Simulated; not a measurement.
**Mn2C: from a guess to a relaxed structure**

Where does this trial cell of Mn2C go when cell and atoms are let free?

Program: an electronic-structure code. Level of theory: DFT PBE, scalar-relativistic, plane waves, PAW. These are calculated values, not measurements.

## (1) The starting structure

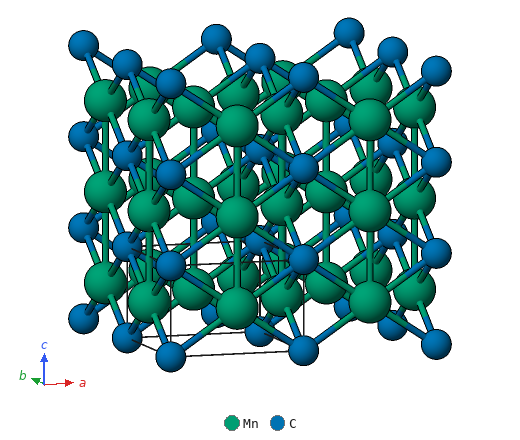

The starting structure, seen slightly off an axis (manganese teal, carbon blue). 2×2×3 cells are drawn. Atoms on the faces are drawn again on the opposite ones.

As a file:

```cif
data_structure
_symmetry_space_group_name_H-M 'P4/mmm'
_symmetry_Int_Tables_number 123
_cell_length_a 3.7764
_cell_length_b 3.7764
_cell_length_c 2.4877
_cell_angle_alpha 90.000
_cell_angle_beta 90.000
_cell_angle_gamma 90.000
_cell_volume 35.48
loop_
_atom_site_label
_atom_site_type_symbol
_atom_site_symmetry_multiplicity
_atom_site_Wyckoff_symbol
_atom_site_fract_x
_atom_site_fract_y
_atom_site_fract_z
_atom_site_occupancy
Mn1 Mn 2 e 0.00000 0.50000 0.50000 1
C1 C 1 a 0.00000 0.00000 0.00000 1
```

Recipe of the guess: species swapped into a database cell of Hg2Rh (P4/mmm, No. 123), with Mn on the Hg sites and C on the Rh sites. Its size is a rough estimate.

## (2) A first look at the guess

The input, input.yaml:

```yaml
crystal:
  lattice:
    - [3.77635832, 0.0, 0.0]
    - [0.0, 3.77635832, 0.0]
    - [0.0, 0.0, 2.48769976]
  atoms:
    - { symbol: Mn, position: [0.0, 0.5, 0.5], spin: 4.0 }
    - { symbol: Mn, position: [0.5, 0.0, 0.5], spin: 4.0 }
    - { symbol: C, position: [0.0, 0.0, 0.0] }
basis:
  ecutwfc: 420
kpoints:
  mp_grid: { grid: [4, 4, 8] }
hamiltonian:
  xc: pbe
scf:
  occupations: { method: gaussian, width: 0.1 }
  lower_state_search: "off"
output:
  forces: true
  stress: true
  eigenvalues: true
  populations: true
magnetization:
  spin_polarized: true
```

On the command line:

```bash
$ dft run input.yaml --threads 1 --pin off --max-ram 2560MiB --backend cpu --events-out ev --progress --plain --runs-dir out
```

What it wrote, shortened:

```text
Warning: RAYON_NUM_THREADS=1 ignored (pool sized by the plan → 1); use --threads N
[...]
Pseudopotentials: kind: paw
Pseudopotential: Mn, paw, valence charge 15, recommended cutoff 420 eV (normal), Mn.paw
Pseudopotential: C, paw, valence charge 4, recommended cutoff 420 eV (normal), C.paw
Functional definition: PBE
[...]
Crystal: 3 atoms, lattice volume = 35.477 Å³
Basis set: ecut = 420 eV, 697 PW (Γ), exchange–correlation on 54×54×36 points (8 copies of the dense FFT grid, shifted against one another)
Bands: 26, of which v1, the nominal top of the filled ones, is band 17 counted from 1 (16 counted from 0)
Symmetry: 16 space group operations
Space group: P4/mmm (ITA 123), of the structure as read, at distance tolerance 3.3e-5 Å
Magnetic group: BNS 123.339 (UNI 999), of the structure as read, at distance tolerance 3.3e-5 Å
k-points: 30 of 128
[...]
Starting moments: Σ|m| = 8 μB on 2 of 3 sites
[...]
SCF iter   1: F=—  HF=-8046.223047 eV  |F-HF|=—  |Δ(HF+E_count)|=         —  Δρ=7.94e-2 (↑3.45e-2 ↓7.94e-2)  dr2=1.54e0  dr2_m=7.18e-1  M=6.174 μB ∫|m|=6.606 μB  β_m=0.30  ethr=3.10e-3  ⟨swp⟩=4.1  Hψ=5368  notcnv=0
[...]
spin=Collinear: Kerker preconditioning applied to the charge; magnetization (m = ρ↑ − ρ↓) channel mixes plain (no charge-response kernel on spin).
[...]
SCF iter  11: F=-8046.557359 eV  HF=-8046.557359 eV  |F-HF|=1.38e-9  |Δ(HF+E_count)|=   3.31e-9  Δρ=3.06e-6 (↑3.06e-6 ↓2.48e-6)  dr2=6.30e-9  dr2_m=1.17e-9  M=4.923 μB ∫|m|=5.407 μB  ethr=2.52e-10  ⟨swp⟩=2.2  Hψ=4567  notcnv=0
[...]
SCF converged after 11 iterations
an eigenvalue changed by more than its tolerance at an iteration that met the thresholds in force, so the SCF went on 1 time: the last check found none over its tolerance
Magnetization: 4.9227 μB (19.4613 up, 14.5387 down)
Absolute magnetization: 5.4067 μB (∫|ρ↑−ρ↓|, with the PAW one-centre terms)
Spin contamination: 0.1040 ħ² per cell (⟨S²⟩ above its minimum at these occupations)
Per-site moments (μB) at R_I (Å): [(2.3590679365843674, 0.9326864053762235), (2.3590679365843688, 0.9326864053762235), (-0.20373364372375366, 0.9326864053762235)]
Free energy (F): -8046.557359 eV
[...]
E sigma→0 (E₀):  -8046.552639 eV
Entropy (-TS):   -0.009440 eV (-3.147 meV/atom)
Fermi energy:    13.946726 eV
[...]
--- Forces (eV/Å), atoms counted from 1 ---
  atom   1  Mn     0.00000000    -0.00000000     0.00000000
  atom   2  Mn     0.00000000    -0.00000000     0.00000000
  atom   3  C     -0.00000000    -0.00000000     0.00000000
[...]
--- Stress (GPa, compression-positive) ---
      -35.743249       0.000000       0.000000
        0.000000     -35.743249       0.000000
        0.000000       0.000000      -2.334995
  P = ⅓ Tr σ = -24.6072 GPa (-246.072 kbar)
--- Band table (eV; the first three rows and the last of 60) ---
[... band rows left out ...]
[...]
--- Löwdin populations: 3 sites ---
  site symbol       q [e]    m [muB]
     0     Mn     14.4089     2.6106
     1     Mn     14.4089     2.6106
     2      C      4.8889    -0.2763
  spilling = 0.008627 (of n_electrons = 34.000000)
```

Run time: 6.3 s. Hardware: 1 thread of Intel Xeon Platinum 8488C (Sapphire Rapids), shared host; peak memory 0.38 GiB.

Site by site:

```
atom  moment in the atom's sphere (μB)  Löwdin electrons
 Mn1                              2.36             14.41
 Mn2                              2.36             14.41
  C3                             -0.20              4.89
```

The Löwdin counts miss 0.29 of the 34 electrons, which the atomic orbitals do not span, so they are no charges.

From the probe: pressure -24.6 GPa, largest force 0.00 eV/Å, gap on this mesh none (metal). A guess like this is first relaxed loosely on the coarse mesh.

## (3) Rough relaxation on the coarse mesh

Edit input.yaml of step 2 so:

```diff
@@ -25 +25,6 @@
   spin_polarized: true
+relax:
+  adjacent_minimum: "off"
+  f_tol: 0.04
+  max_steps: 70
+  cell: { stress_tol: 0.4 }
```

On the command line:

```bash
$ dft run input.yaml --threads 1 --pin off --max-ram 2560MiB --backend cpu --events-out ev --progress --plain --runs-dir out
```

What it wrote:

```text
Warning: RAYON_NUM_THREADS=1 ignored (pool sized by the plan → 1); use --threads N
Engine: dft, x86_64-unknown-linux-gnu
[... 4 set-up lines as earlier in the session ...]
  parameter kappa = 0.804
  parameter beta = 0.06672455060314922
  exchange = pbe_x(kappa = kappa, mu = beta*pi^2/3)
  correlation = pbe_c(beta = beta)
Crystal: 3 atoms, lattice volume = 35.477 Å³
Basis set: ecut = 420 eV, 697 PW (Γ), exchange–correlation on 54×54×36 points (8 copies of the dense FFT grid, shifted against one another)
Bands: 26, of which v1, the nominal top of the filled ones, is band 17 counted from 1 (16 counted from 0)
[... 2 set-up lines as earlier in the session ...]
Magnetic group: BNS 123.339 (UNI 999), of the structure as read, at distance tolerance 3.3e-5 Å
k-points: 30 of 128
Non-local potential: Mn, projectors of the file, l = 0: 3, l = 1: 2, l = 2: 3, l = 3: 1
Non-local potential: C, projectors of the file, l = 0: 2, l = 1: 2, l = 2: 1
PAW form: soft (Blöchl's): semilocal exchange-correlation on the pseudo side does not see the compensation charge
PAW one-centre angular grid: Mn, 590 points (default); XC on 64 Gauss nodes
PAW one-centre angular grid: C, 110 points (default); XC on 64 Gauss nodes
Initial density: superposition of atomic densities (chi_scale 0.1, normalization cell, long waves kept (reshape's long-wave potential 0.00 eV rms))
Starting moments: Σ|m| = 8 μB on 2 of 3 sites
Initial wavefunctions: pseudopotential atomic-orbital guess
Functional: x = pbe(κ = 0.804, μ = 0.2195149727645171), c = pbe(β = 0.06672455060314922)
SCF iter   1: F=—  HF=-8046.223047 eV  |F-HF|=—  |Δ(HF+E_count)|=         —  Δρ=7.94e-2 (↑3.45e-2 ↓7.94e-2)  dr2=1.54e0  dr2_m=7.18e-1  M=6.174 μB ∫|m|=6.606 μB  β_m=0.30  ethr=3.10e-3  ⟨swp⟩=4.1  Hψ=5368  notcnv=0
Mixer restart at iter 1: flushing history
preconditioner: auto → Kerker (q_TF=auto, 2.709 Å⁻¹)  [metal: Δε(μ)=0.010 eV  Ē_g=8.420 eV  σ=0.100 eV  W_gap=0.05  n_scr=10 (ndim 8)  ℏωp=26.4 eV  f_vac=0.000  D(μ)=2.70/eV (n_scr^D=30)]
spin=Collinear: Kerker preconditioning applied to the charge; magnetization (m = ρ↑ − ρ↓) channel mixes plain (no charge-response kernel on spin).
spin-set hold released at iteration 1 (the charge has settled, or the pull on large starting moments outlasts its swing): the magnetisation degrees of freedom join the quasi-Newton model from the next iteration; the mixer history was flushed
SCF iter   2: F=—  HF=-8046.145811 eV  |F-HF|=—  |Δ(HF+E_count)|=   7.72e-2  Δρ=5.60e-2 (↑4.30e-2 ↓5.60e-2)  dr2=1.97e-1  dr2_m=7.46e-1  M=5.881 μB ∫|m|=6.369 μB  β_m=0.56  ethr=3.10e-3  ⟨swp⟩=2.5  Hψ=2697  notcnv=0  defer=102
SCF iter   3: F=—  HF=-8046.371409 eV  |F-HF|=—  |Δ(HF+E_count)|=   2.26e-1  Δρ=3.63e-2 (↑3.35e-2 ↓3.63e-2)  dr2=4.49e-2  dr2_m=3.85e-1  M=5.483 μB ∫|m|=6.034 μB  β_m=0.52  ethr=5.80e-4  ⟨swp⟩=2.0  Hψ=1998  notcnv=0  defer=102
SCF iter   4: F=—  HF=-8046.540161 eV  |F-HF|=—  |Δ(HF+E_count)|=   1.69e-1  Δρ=1.18e-2 (↑1.18e-2 ↓9.46e-3)  dr2=1.05e-2  dr2_m=3.47e-2  M=5.111 μB ∫|m|=5.651 μB  β_m=0.74  ethr=1.32e-4  ⟨swp⟩=2.2  Hψ=2676  notcnv=0  defer=103
SCF iter   5: F=—  HF=-8046.556115 eV  |F-HF|=—  |Δ(HF+E_count)|=   1.60e-2  Δρ=3.27e-3 (↑3.27e-3 ↓2.73e-3)  dr2=1.80e-3  dr2_m=2.34e-3  M=4.951 μB ∫|m|=5.466 μB  β_m=0.81  ethr=3.10e-5  ⟨swp⟩=2.1  Hψ=3080  notcnv=0  defer=104
SCF iter   6: F=—  HF=-8046.557253 eV  |F-HF|=—  |Δ(HF+E_count)|=   1.14e-3  Δρ=9.99e-4 (↑4.51e-4 ↓9.99e-4)  dr2=3.92e-4  dr2_m=1.09e-4  M=4.929 μB ∫|m|=5.424 μB  β_m=0.91  ethr=5.29e-6  ⟨swp⟩=2.5  Hψ=2391  notcnv=0  defer=104
SCF iter   7: F=—  HF=-8046.557357 eV  |F-HF|=—  |Δ(HF+E_count)|=   1.04e-4  Δρ=3.07e-4 (↑3.07e-4 ↓1.80e-4)  dr2=3.94e-5  dr2_m=1.20e-5  M=4.924 μB ∫|m|=5.410 μB  β_m=0.95  ethr=1.15e-6  ⟨swp⟩=1.6  Hψ=1680  notcnv=0  defer=104
SCF iter   8: F=—  HF=-8046.557359 eV  |F-HF|=—  |Δ(HF+E_count)|=   2.63e-6  Δρ=1.51e-4 (↑1.51e-4 ↓1.03e-4)  dr2=1.59e-5  dr2_m=6.66e-7  M=4.923 μB ∫|m|=5.408 μB  β_m=0.97  ethr=1.16e-7  ⟨swp⟩=2.2  Hψ=2199  notcnv=0  defer=104
SCF iter   9: F=—  HF=-8046.557359 eV  |F-HF|=—  |Δ(HF+E_count)|=   6.97e-7  Δρ=2.33e-5 (↑2.33e-5 ↓1.66e-5)  dr2=4.04e-7  dr2_m=3.76e-8  M=4.923 μB ∫|m|=5.407 μB  β_m=0.97  ethr=4.68e-8  ⟨swp⟩=2.1  Hψ=1921  notcnv=0  defer=104
iter 10 did not close the SCF: its close was put off until two iterations running show no level that it waits for move by more than its bar (scf_convergence_deferred on its scf_iter line)
SCF iter  10: F=-8046.557359 eV  HF=-8046.557359 eV  |F-HF|=5.00e-8  |Δ(HF+E_count)|=   3.21e-8  Δρ=1.28e-5 (↑1.28e-5 ↓4.82e-6)  dr2=8.63e-8  dr2_m=9.13e-9  M=4.923 μB ∫|m|=5.407 μB  β_m=0.98  ethr=2.94e-10  ⟨swp⟩=8.6  Hψ=6837  notcnv=0
iter 11 did not close the SCF: its close was put off until two iterations running show no level that it waits for move by more than its bar (scf_convergence_deferred on its scf_iter line)
SCF iter  11: F=-8046.557359 eV  HF=-8046.557359 eV  |F-HF|=1.36e-9  |Δ(HF+E_count)|=   3.88e-9  Δρ=3.05e-6 (↑3.05e-6 ↓2.49e-6)  dr2=6.27e-9  dr2_m=1.17e-9  M=4.923 μB ∫|m|=5.407 μB  β_m=0.99  ethr=2.54e-10  ⟨swp⟩=2.2  Hψ=4577  notcnv=0
SCF iter  12: F=-8046.557359 eV  HF=-8046.557359 eV  |F-HF|=1.64e-10  |Δ(HF+E_count)|=  4.91e-10  Δρ=6.18e-7 (↑6.18e-7 ↓5.86e-7)  dr2=4.12e-10  dr2_m=4.21e-11  M=4.923 μB ∫|m|=5.407 μB  ethr=1.84e-11  ⟨swp⟩=2.0  Hψ=4185  notcnv=0
SCF 1 converged in 12 iterations: F = -8046.557359 eV  dr2 = 4.12e-10
relax step   1: F+E_penalty+E_count = -8046.55735881 eV  Δ(F+E_penalty+E_count) = +0.000e0 eV  max|allowed force component| = 4.089e-29 eV/Å  Δτ_max = 0.0000 Å  P = -24.607 GPa  Ω = 35.477 Å³  (12 SCF iters, dr2 threshold 1.00e-7 eV, accepted)
[... 18 lines left out ...]
relax step   2: F+E_penalty+E_count = -8047.19185955 eV  Δ(F+E_penalty+E_count) = -6.345e-1 eV  max|allowed force component| = 3.760e-29 eV/Å  Δτ_max = 0.0000 Å  P = -15.194 GPa  Ω = 32.463 Å³  energy of the carried Pulay correction = +3.429e-3 eV  (9 SCF iters, dr2 threshold 3.00e-7 eV, accepted)
[... 15 lines left out ...]
relax step   3: F+E_penalty+E_count = -8047.42617785 eV  Δ(F+E_penalty+E_count) = -2.343e-1 eV  max|allowed force component| = 1.877e-28 eV/Å  Δτ_max = 0.0000 Å  P = +2.453 GPa  Ω = 29.457 Å³  energy of the carried Pulay correction = +7.148e-3 eV  (9 SCF iters, dr2 threshold 3.00e-7 eV, accepted)
[... 12 lines left out ...]
relax step   4: F+E_penalty+E_count = -8047.42819673 eV  Δ(F+E_penalty+E_count) = -2.019e-3 eV  max|allowed force component| = 1.115e-28 eV/Å  Δτ_max = 0.0000 Å  P = -0.653 GPa  Ω = 29.879 Å³  energy of the carried Pulay correction = +6.618e-3 eV  (7 SCF iters, dr2 threshold 3.00e-7 eV, accepted)
[... 11 lines left out ...]
relax step   5: F+E_penalty+E_count = -8047.42849753 eV  Δ(F+E_penalty+E_count) = -3.008e-4 eV  max|allowed force component| = 4.207e-30 eV/Å  Δτ_max = 0.0000 Å  P = +0.018 GPa  Ω = 29.787 Å³  energy of the carried Pulay correction = +6.730e-3 eV  (6 SCF iters, dr2 threshold 3.00e-7 eV, accepted)
[... 12 lines left out ...]
relax step   6: F+E_penalty+E_count = -8047.42446285 eV  Δ(F+E_penalty+E_count) = +4.035e-3 eV  max|allowed force component| = 4.215e-30 eV/Å  Δτ_max = 0.0000 Å  P = -0.059 GPa  Ω = 29.787 Å³  stress off target by 1.73e-1 GPa  SCF on the basis re-selected at this cell (its energy is not comparable with the rows above)  (6 SCF iters)
basis re-selected at this cell: Δ(F+E_penalty+E_count) = +4.035e-3 eV, ΔP = -0.076 GPa vs the last step (what re-selecting the basis moved, of the pressure what is left beyond the Pulay correction that the steps carried, after the strain that the cell walked since its last selection, with what the two solves' SCF thresholds leave and, on support functions, any second-order correction that the steps lacked; it is no measure of the basis error at this ecutwfc). The dense FFT grid was sized anew with the basis: this SCF ran on 24×24×18 points, the steps before it on 27×27×18, so part of this shift can come from that change (see relax.cell in the input reference). This SCF's stress stands 1.73e-1 GPa from its target on what of the cell is left free (relax.cell.stress_tol is 4.00e-1 GPa) and its largest allowed force component is 4.22e-30 eV/Å (relax.f_tol is 4.00e-2 eV/Å): within both
SCF converged after 6 iterations
Magnetization: 4.0995 μB (19.0497 up, 14.9503 down)
Absolute magnetization: 4.4226 μB (∫|ρ↑−ρ↓|, with the PAW one-centre terms)
Spin contamination: 0.0553 ħ² per cell (⟨S²⟩ above its minimum at these occupations)
Per-site moments (μB) at R_I (Å): [(1.9076045568527231, 0.8793926667003801), (1.9076045568527242, 0.8793926667003801), (-0.14178099711836462, 0.8793926667003801)]
Free energy (F): -8047.424463 eV
Harris-Foulkes:  -8047.424463 eV  (|F-HF|=7.08e-10)
Internal energy: -8047.412855 eV  (E = F + TS)
E sigma→0 (E₀):  -8047.418659 eV
Entropy (-TS):   -0.011608 eV (-3.869 meV/atom)
Fermi energy:    17.307248 eV
--- Per-component energies (eV) ---
  E_band       = -372.873382
  E_kinetic    = 702.691750
  E_local      = -3702.756474  (includes V_loc(G=0)·N_el)
  E_nonlocal   = 509.598617
  E_hartree    = 1536.979784
  E_xc         = -277.213962
  E_vxc        = -353.148109  (∫ρ·V_xc dr)
  E_paw        = -2698.812408  (= ΣΔE_a)
  E_vpaw       = -603.220824  (= ΣTr[D̂ρ^β])
  E_aug_tail   = -0.000013  (compensation charges beyond the density's cutoff)
  E_ewald      = -4117.900149
  E_smearing   = -0.011608  (= −TS)
  E_closure    = -0.000000  (closes the sum)
  Σ components = -8047.424463   (vs F -8047.424463, Δ=0.00e0)
--- Forces (eV/Å), atoms counted from 1 ---
  atom   1  Mn    -0.00000000     0.00000000     0.00000000
  atom   2  Mn     0.00000000     0.00000000     0.00000000
  atom   3  C      0.00000000    -0.00000000     0.00000000
  max |Σ_I F_I| component: 6.29e-30 eV/Å
--- Stress (GPa, compression-positive) ---
       -0.173393       0.000000       0.000000
        0.000000      -0.173393       0.000000
        0.000000       0.000000       0.170424
  P = ⅓ Tr σ = -0.0588 GPa (-0.588 kbar)
--- Band table (eV; the first three rows and the last of 60) ---
  k-point 0 ↑: bands = ["-63.0138", "-62.8777", "-31.9469", "-31.9469", "-31.6432", "-31.5468", "-31.4374", "-31.4374", "3.2244", "11.7444", "13.5108", "13.5282", "14.6003", "14.6003", "14.6369", "15.7074", "15.7074", "17.0136", "17.0136", "17.2387", "18.8104", "18.9626", "22.1380", "27.6392", "28.2410", "28.2410"]
[... 3 lines left out ...]
--- Relaxed structure (5 steps of the walk, 5 accepted, 1 SCFs on fresh bases) ---
  F+E_penalty+E_count = -8047.42446285 eV   max|allowed force component| = 4.215e-30 eV/Å   (the final SCF, on the basis selected at the relaxed cell)
  cell:  # Å, volume = 29.7870 Å³
    - [3.4236968375295747, -2.2134288320840044e-34, 0.0]
    - [-2.2134288320840044e-34, 3.4236968375295747, 0.0]
    - [0.0, 0.0, 2.541185831780011]
  atoms:
    - { symbol: Mn, position: [1.1635542792914085e-35, 0.5, 0.5] }
    - { symbol: Mn, position: [0.5, 2.075181521841158e-39, 0.5] }
    - { symbol: C, position: [-6.635185397906807e-35, -2.3823083870635555e-36, 0.0] }
--- Löwdin populations: 3 sites ---
  site symbol       q [e]    m [muB]
     0     Mn     14.4367     2.1459
     1     Mn     14.4367     2.1459
     2      C      4.8678    -0.1946
  spilling = 0.007609 (of n_electrons = 34.000000)
```

It took 24 s on 1 thread of Intel Xeon Platinum 8488C (Sapphire Rapids), shared host; peak memory 0.41 GiB.

Relaxation path:

| step | E - E(step 1) (eV/cell) | largest force component (eV/Å) | pressure (GPa) | volume (Å³) |
| --- | --- | --- | --- | --- |
| 1 | 0.0000 | 0.0000 | -24.61 | 35.48 |
| 2 | -0.6345 | 0.0000 | -15.19 | 32.46 |
| 3 | -0.8688 | 0.0000 | 2.45 | 29.46 |
| 4 | -0.8708 | 0.0000 | -0.65 | 29.88 |
| 5 | -0.8711 | 0.0000 | 0.02 | 29.79 |
| 6 | -0.8671 | 0.0000 | -0.06 | 29.79 |

Step 1 is the start. Step 6 repeats the geometry before it on a plane-wave basis chosen anew for that cell, so its energy need not be comparable with the rows above.

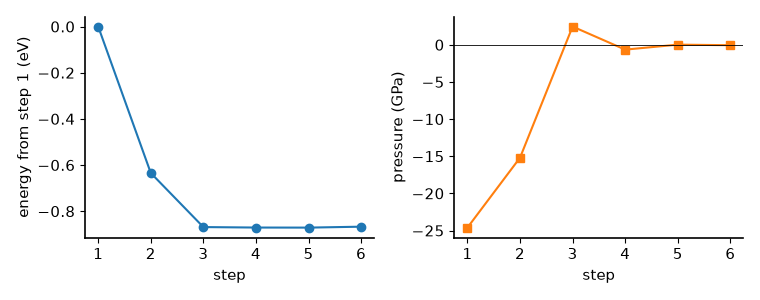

Energy and pressure along the relaxation.

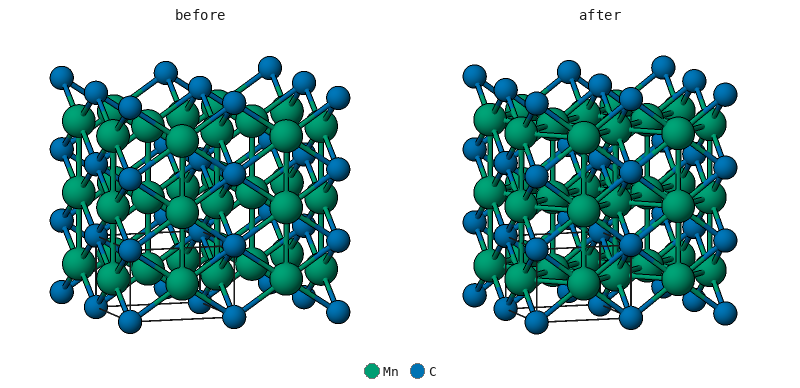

The structure before (left) and after (right) the relaxation, drawn at the same scale.

|  | before | after | change |
| --- | --- | --- | --- |
| a (Å) | 3.776 | 3.424 | -9.3 % |
| b (Å) | 3.776 | 3.424 | -9.3 % |
| c (Å) | 2.488 | 2.541 | +2.2 % |
| volume (Å³/atom) | 11.83 | 9.93 | -16.0 % |
| shortest distance (Å) | 2.261 | 2.132 | -5.7 % |
| space group (0.01 Å) | P4/mmm | P4/mmm | same |

The run keeps the 16 symmetry operations of the start, so it could not have lowered the symmetry.

Site by site:

```
atom  moment in the atom's sphere (μB)  Löwdin electrons
 Mn1                              1.91             14.44
 Mn2                              1.91             14.44
  C3                             -0.14              4.87
```

The Löwdin counts miss 0.26 of the 34 electrons, which the atomic orbitals do not span, so they are no charges.

[end of part 1 of 2]
